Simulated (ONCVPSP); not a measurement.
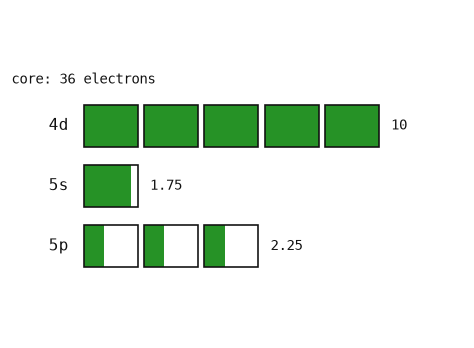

*The valence shells of the reference configuration: a box for each of the 2l + 1 orbitals, shaded by the share of the shell that is filled, with the electron count at the right.*

## Sn: pseudopotential generation (part 1 of 2)

System: tin (Sn, Z = 50), core [Kr], reference valence 4d10 5s1.75 5p2.25, valence charge 14.
Method: ONCV potential, PBE, fully relativistic, made with ONCVPSP 4.0.1.

## Input
```
# ATOM AND REFERENCE CONFIGURATION
# atsym  z   nc   nv     iexc    psfile
  Sn 50.00    8    3        4      upf
#
#   n    l    f
    1    0    2.00
    2    0    2.00
    2    1    6.00
    3    0    2.00
    3    1    6.00
    3    2   10.00
    4    0    2.00
    4    1    6.00
    4    2   10.00
    5    0    1.75
    5    1    2.25
#
# PSEUDOPOTENTIAL AND OPTIMIZATION
# lmax
    2
#
#   l,   rc,      ep,       ncon, nbas, qcut
    0    1.95    0.00    3    7    3.30
    1    2.85    0.00    5    8    3.40
    2    0.95    0.00    4    8   10.00
#
# LOCAL POTENTIAL
# lloc, lpopt,  rc(5),   dvloc0
    4    3    0.85    4.00
#
# VANDERBILT-KLEINMAN-BYLANDER PROJECTORs
# l, nproj, debl
    0    2    2.10
    1    2    2.90
    2    2    3.30
#
# MODEL CORE CHARGE
# icmod, fcfact, rcfact
    3    2.50    1.45
#
# LOG DERIVATIVE ANALYSIS
# epsh1, epsh2, depsh
   -2.00    5.00    0.02
#
# OUTPUT GRID
# rlmax, drl
    6.00    0.01
#
# TEST CONFIGURATIONS
# ncnf
    4
# nvcnf
#   n    l    f
    3
    4    2   10.00
    5    0    2.00
    5    1    2.00
#
    3
    4    2   10.00
    5    0    2.00
    5    1    1.00
#
    3
    4    2   10.00
    5    0    2.00
    5    1    0.00
#
    3
    4    2   10.00
    5    0    1.00
    5    1    2.00
#
```

Launched with:
```bash
oncvpspr.x < Sn.dat > Sn.out
```

## Log (extracts)
```
ONCVPSP  (Optimized Norm-Conservinng Vanderbilt PSeudopotential)
relativistic version 4.0.1

#   n    l    f        energy (Ha)
    1    0    2.00    -1.0655669D+03
    2    0    2.00    -1.6082581D+02
    2    1    6.00    -1.4174473D+02    -1.5022051D+02
    3    0    2.00    -3.1048455D+01
    3    1    6.00    -2.5193916D+01    -2.6741634D+01
    3    2   10.00    -1.7265708D+01    -1.7585160D+01
    4    0    2.00    -4.9325070D+00
    4    1    6.00    -3.2229488D+00    -3.5010764D+00
    4    2   10.00    -9.4745007D-01    -9.8575383D-01
    5    0    1.75    -3.9564567D-01
    5    1    2.25    -1.3652247D-01    -1.5321662D-01

Reference configufation results
  iterations    25
  all-electron total energy (Ha)   -6.17893855D+03

Begin loop to  construct optimized pseudo wave functions
and semi-local pseudopoentials for all angular momenta

   Wellstate for l =  0  n =  7 kap= -1
     eigenvalue =   1.7044
     asymptotic potential =   2.2044
     half-point radius =  4.3620

Calculating optimized projector #   1

 for l=   0

    Fraction of norm inside rc  0.333167
    Optimizing pswf for qcut=   3.29 a_B^-1,  ecut=   5.42 Ha
    Residual kinetic energy error=  1.62D-03 Ha

    Energy error per electron        Cutoff
         Ha          eV             Ha
         0.01000     0.27211        3.86
         0.00100     0.02721        6.09
         0.00010     0.00272       31.08
         0.00001     0.00027       50.81

Calculating optimized projector #   2

 for l=   0

    Fraction of norm inside rc  0.108414
    Optimizing pswf for qcut=   3.29 a_B^-1,  ecut=   5.42 Ha
    Residual kinetic energy error=  9.44D-03 Ha

    Energy error per electron        Cutoff
         Ha          eV             Ha
         0.01000     0.27211        5.40
         0.00100     0.02721       11.06
         0.00010     0.00272       31.51
         0.00001     0.00027       66.96

   Wellstate for l =  1  n =  8 kap= -2
     eigenvalue =   2.7635
     asymptotic potential =   3.2635
     half-point radius =  5.0273

Calculating optimized projector #   1

 for l=   1

    Fraction of norm inside rc  0.435482
    Optimizing pswf for qcut=   3.40 a_B^-1,  ecut=   5.79 Ha
    Residual kinetic energy error=  2.75D-04 Ha

    Energy error per electron        Cutoff
         Ha          eV             Ha
         0.01000     0.27211        1.33
         0.00100     0.02721        4.58
         0.00010     0.00272       10.45
         0.00001     0.00027       21.68

Calculating optimized projector #   2

 for l=   1

    Fraction of norm inside rc  0.186619
    Optimizing pswf for qcut=   3.40 a_B^-1,  ecut=   5.79 Ha
    Residual kinetic energy error=  2.46D-02 Ha

    Energy error per electron        Cutoff
         Ha          eV             Ha
         0.01000     0.27211        6.65
         0.00100     0.02721       19.53
         0.00010     0.00272       27.71
         0.00001     0.00027       31.48

   Wellstate for l =  1  n =  8 kap=  1
     eigenvalue =   2.7468

Calculating optimized projector #   1

 for l=   1

    Fraction of norm inside rc  0.482822
    Optimizing pswf for qcut=   3.40 a_B^-1,  ecut=   5.79 Ha
    Residual kinetic energy error=  3.28D-04 Ha

    Energy error per electron        Cutoff
         Ha          eV             Ha
         0.01000     0.27211        1.43
         0.00100     0.02721        4.64
         0.00010     0.00272       11.87
         0.00001     0.00027       22.17

Calculating optimized projector #   2

 for l=   1

    Fraction of norm inside rc  0.192649
    Optimizing pswf for qcut=   3.40 a_B^-1,  ecut=   5.79 Ha
    Residual kinetic energy error=  2.42D-02 Ha

    Energy error per electron        Cutoff
         Ha          eV             Ha
         0.01000     0.27211        6.67
         0.00100     0.02721       20.77
         0.00010     0.00272       28.15
         0.00001     0.00027       31.91

   Wellstate for l =  2  n =  6 kap= -3
     eigenvalue =   2.3525
     asymptotic potential =   2.8525
     half-point radius =  3.2023

Calculating optimized projector #   1

 for l=   2

    Fraction of norm inside rc  0.413820
    Optimizing pswf for qcut=  10.01 a_B^-1,  ecut=  50.09 Ha
    Residual kinetic energy error=  3.44D-04 Ha

    Energy error per electron        Cutoff
         Ha          eV             Ha
         0.01000     0.27211       35.66
         0.00100     0.02721       45.78
         0.00010     0.00272       78.65
         0.00001     0.00027      245.60

Calculating optimized projector #   2

 for l=   2

    Fraction of norm inside rc  0.051751
    Optimizing pswf for qcut=  10.01 a_B^-1,  ecut=  50.09 Ha
    Residual kinetic energy error=  4.14D-04 Ha

    Energy error per electron        Cutoff
         Ha          eV             Ha
         0.01000     0.27211       31.67
         0.00100     0.02721       44.51
         0.00010     0.00272       67.48
         0.00001     0.00027      313.38

   Wellstate for l =  2  n =  6 kap=  2
     eigenvalue =   2.3142

Calculating optimized projector #   1

 for l=   2

    Fraction of norm inside rc  0.425987
    Optimizing pswf for qcut=  10.01 a_B^-1,  ecut=  50.09 Ha
    Residual kinetic energy error=  4.08D-04 Ha

    Energy error per electron        Cutoff
         Ha          eV             Ha
         0.01000     0.27211       36.20
         0.00100     0.02721       46.45
         0.00010     0.00272       82.71
         0.00001     0.00027      246.81

Calculating optimized projector #   2

 for l=   2

    Fraction of norm inside rc  0.051664
    Optimizing pswf for qcut=  10.01 a_B^-1,  ecut=  50.09 Ha
    Residual kinetic energy error=  4.05D-04 Ha

    Energy error per electron        Cutoff
         Ha          eV             Ha
         0.01000     0.27211       32.40
         0.00100     0.02721       44.80
         0.00010     0.00272       62.86
         0.00001     0.00027      306.82

Construct Vanderbilt / Kleinmman-Bylander projectors

B matrix Hermiticity error, ll=  0  kap= -1
   1   2   -1.3440D-04

  Orthonormal projector coefficients  1.0579E+01  9.7093E-01

B matrix Hermiticity error, ll=  1  kap= -2
   1   2    8.6757D-05

  Orthonormal projector coefficients  8.0663E+00  7.3737E-01

B matrix Hermiticity error, ll=  1  kap=  1
   1   2    9.1471D-05

  Orthonormal projector coefficients  8.2330E+00  7.6326E-01

B matrix Hermiticity error, ll=  2  kap= -3
   1   2   -4.7296D-04

  Orthonormal projector coefficients  7.5677E+00  1.1603E+00

B matrix Hermiticity error, ll=  2  kap=  2
   1   2   -4.8544D-04

  Orthonormal projector coefficients  6.6167E+00  1.0367E+00

 Orthonormal scalar projector coefficients, l =  1
  8.1189E+00  7.4740E-01  1.2568E-03  2.5816E-04

 Orthonormal spin-orbit projector coefficients, l =  1
 -2.8359E-01  1.4912E-01  1.7028E-02 -1.0936E-02

 Orthonormal scalar projector coefficients, l =  2
  7.1861E+00  1.1107E+00  1.2952E-03  6.9406E-05

 Orthonormal spin-orbit projector coefficients, l =  2
  3.9511E-01  5.1911E-02 -1.6218E-02 -9.5862E-04

Model core correction analysis
  based on d2Exc/dn_idn_j

d2excae - all-electron derivatives

   -1.853575D-02   -5.311665D-03   -2.361885D-03
   -5.311462D-03   -2.059886D-02   -1.616177D-02
   -2.361805D-03   -1.616141D-02   -1.797487D-02

d2excps - pseudofunction derivatives with no core correction

   -3.548570D-02   -7.678719D-03   -3.235412D-03
   -7.678111D-03   -2.684904D-02   -2.100444D-02
   -3.235139D-03   -2.100322D-02   -2.342951D-02

rms 2nd derivative error    6.796591E-03

rmatch, rhocmatch    0.9111   13.1086

Teter function model core charge with specified parameters

d2excps - pseudofunction derivatives with core correction

   -2.695954D-02   -7.298239D-03   -3.120271D-03
   -7.297757D-03   -2.650704D-02   -2.086303D-02
   -3.120007D-03   -2.086164D-02   -2.336752D-02

rms 2nd derivative error    4.572665E-03

Pseudoatom total energy  -68.579530

Diagnostic tests using Vanderbilt-Kleinman-Bylander pseudopotentials
  relativistic with J = L +/- 1/2 projectors

   l  kap   rcore       rmatch      e in        delta e    norm test   slope test

   0  -1   1.9592359   2.0187225  -0.3956457   0.0000314   1.0000544   1.0084627
   0  -1   1.9592359   2.0187225   1.7043543   0.0000478   1.0003254   1.0003254

   1  -2   2.8560086   2.9427232  -0.1365225  -0.0000003   1.0000861   1.0001036
   1   1   2.8560086   2.9427232  -0.1532166   0.0000001   0.9999727   0.9999687
   1  -2   2.8560086   2.9427232   2.7634775   0.0000263   1.0001003   1.0001003
   1   1   2.8560086   2.9427232   2.7418880   0.0000232   1.0000962   1.0000962

   2  -3   0.9500163   0.9788609  -0.9474501  -0.0000293   1.0001834   1.0004351
   2   2   0.9500163   0.9788609  -0.9857538   0.0001806   1.0002104   1.0000859
   2  -3   0.9500163   0.9788609   2.3525499   0.0000808   1.0005528   1.0005528
   2   2   0.9500163   0.9788609   2.3459412   0.0000960   1.0005603   1.0005603

Diagnostic tests using Vanderbilt-Kleinman-Bylander pseudopotentials
  relativistic with scalar and spin-orbit non-local projectors

   l  kap   rcore       rmatch      e in        delta e    norm test   slope test

   0  -1   1.9592359   2.0187225  -0.3956457   0.0000314   1.0000544   1.0084627
   0  -1   1.9592359   2.0187225   1.7043543   0.0000478   1.0003254   1.0003254

   1  -2   2.8560086   2.9427232  -0.1365225  -0.0001023   1.0000601   0.9978316
   1   1   2.8560086   2.9427232  -0.1532166  -0.0001119   0.9998752   0.9982187
   1  -2   2.8560086   2.9427232   2.7634775  -0.0000638   1.0001945   1.0001945
   1   1   2.8560086   2.9427232   2.7418880  -0.0000948   1.0002015   1.0002015

   2  -3   0.9500163   0.9788609  -0.9474501  -0.0000305   1.0001829   1.0004307
   2   2   0.9500163   0.9788609  -0.9857538   0.0001794   1.0002100   1.0000822
   2  -3   0.9500163   0.9788609   2.3525499   0.0000806   1.0005527   1.0005527
   2   2   0.9500163   0.9788609   2.3459412   0.0000958   1.0005603   1.0005603

Ghost test for J = L + 1/2

 Testing for bound ghosts
   n   l    E NL Schr. Eq   E Basis Diag.   E Cutoff

       0                       -6.540939     48.57  WARNING - GHOST(-)
   1   0       -0.395614       -0.392048     48.57

       1                       -0.254498     36.97  WARNING - GHOST(-)
   2   1       -0.136523       -0.134772     36.97

   3   2       -0.947479       -0.928295    380.66

 Testing for highly-localized positive-energy ghosts
       l    <radius>/rc     E Basis Diag.   E Cutoff

       0        0.956951        5.350953     48.57  WARNING - GHOST(+)

Ghost test for J = L - 1/2

 Testing for bound ghosts
   n   l    E NL Schr. Eq   E Basis Diag.   E Cutoff

       0                       -6.540939     48.57  WARNING - GHOST(-)
   1   0       -0.395614       -0.392048     48.57

   2   1       -0.153217       -0.151971     36.97

   3   2       -0.985573       -0.968015    380.66

 Testing for highly-localized positive-energy ghosts
       l    <radius>/rc     E Basis Diag.   E Cutoff

       0        0.956951        5.350953     48.57  WARNING - GHOST(+)

       1        0.261147        0.088378     36.97  WARNING - GHOST(+)

Test configuration 0

   n   l kap    f        eae           eps        diff
   1   0  -1  2.0000-1065.56692290
   2   0  -1  2.0000 -160.82581131
   2   1  -2  4.0000 -141.74473193
   2   1   1  2.0000 -150.22050929
   3   0  -1  2.0000  -31.04845526
   3   1  -2  4.0000  -25.19391621
   3   1   1  2.0000  -26.74163412
   3   2  -3  6.0000  -17.26570772
   3   2   2  4.0000  -17.58515956
   4   0  -1  2.0000   -4.93250697
   4   1  -2  4.0000   -3.22294875
   4   1   1  2.0000   -3.50107635
   4   2  -3  6.0000   -0.94745007   -0.94747932   -2.93E-05
   4   2   2  4.0000   -0.98575383   -0.98557326    1.81E-04
   5   0  -1  1.7500   -0.39564567   -0.39561429    3.14E-05
   5   1  -2  1.5000   -0.13652247   -0.13652279   -3.15E-07
   5   1   1  0.7500   -0.15321662   -0.15321656    6.08E-08

    Total energies and differences
      AE_ref= -6.17893855E+03  AE_tst= -6.17893855E+03  dif=  0.00E+00
      PS_ref= -6.85795299E+01  PS_tst= -6.85795299E+01  dif= -7.11E-14
      PSP excitation error=  7.11E-14

Test configuration 1

   n   l kap    f        eae           eps        diff
   1   0  -1  2.0000-1065.55219667
   2   0  -1  2.0000 -160.81146566
   2   1  -2  4.0000 -141.73040319
   2   1   1  2.0000 -150.20617648
   3   0  -1  2.0000  -31.03394713
   3   1  -2  4.0000  -25.17941398
   3   1   1  2.0000  -26.72713212
   3   2  -3  6.0000  -17.25123052
   3   2   2  4.0000  -17.57068379
   4   0  -1  2.0000   -4.91794695
   4   1  -2  4.0000   -3.20844114
   4   1   1  2.0000   -3.48655200
   4   2  -3  6.0000   -0.93353190   -0.93355105   -1.92E-05
   4   2   2  4.0000   -0.97179204   -0.97160467    1.87E-04
   5   0  -1  2.0000   -0.38738232   -0.38733238    4.99E-05
   5   1  -2  1.3333   -0.13070758   -0.13069960    7.99E-06
   5   1   1  0.6667   -0.14702796   -0.14701013    1.78E-05

    Total energies and differences
      AE_ref= -6.17893855E+03  AE_tst= -6.17900165E+03  dif= -6.31E-02
      PS_ref= -6.85795299E+01  PS_tst= -6.86426219E+01  dif= -6.31E-02
      PSP excitation error= -8.71E-06

Test configuration 2

   n   l kap    f        eae           eps        diff
   1   0  -1  2.0000-1065.84836420
   2   0  -1  2.0000 -161.10617231
   2   1  -2  4.0000 -142.02526359
   2   1   1  2.0000 -150.50109570
   3   0  -1  2.0000  -31.32825041
   3   1  -2  4.0000  -25.47372356
   3   1   1  2.0000  -27.02145921
   3   2  -3  6.0000  -17.54550019
   3   2   2  4.0000  -17.86495823
   4   0  -1  2.0000   -5.21169642
   4   1  -2  4.0000   -3.50220147
   4   1   1  2.0000   -3.78031486
   4   2  -3  6.0000   -1.22640365   -1.22518848    1.22E-03
   4   2   2  4.0000   -1.26475466   -1.26329301    1.46E-03
   5   0  -1  2.0000   -0.65431353   -0.65433578   -2.23E-05
   5   1  -2  0.6667   -0.37037424   -0.37039931   -2.51E-05
   5   1   1  0.3333   -0.39131849   -0.39139479   -7.63E-05

    Total energies and differences
      AE_ref= -6.17893855E+03  AE_tst= -6.17874853E+03  dif=  1.90E-01
      PS_ref= -6.85795299E+01  PS_tst= -6.83894705E+01  dif=  1.90E-01
      PSP excitation error= -3.82E-05

Test configuration 3

psatom_r: WARNING lschvkbb convergence error n,l,kap,iter=   2   1   1

!
ea(ii),et,emin,emax -4.386691E-01 -4.495221E-01 -4.495221E-01 -4.495221E-01
run_config_r: WARNING for fully non-local PS atom,
 WARNING no output for configuration 4

Test configuration 4

psatom_r: WARNING lschvkbb convergence error n,l,kap,iter=   2   1   1

/
ea(ii),et,emin,emax -3.796683E-01 -3.866063E-01 -3.866063E-01 -3.866063E-01
run_config_r: WARNING for fully non-local PS atom,
 WARNING no output for configuration 5
```

(Continued in part 2.) Outcome of the run: generated, with a ghost state.

Run time: the ONCVPSP run behind this took 9.4 s of wall time on one thread (processor not recorded).
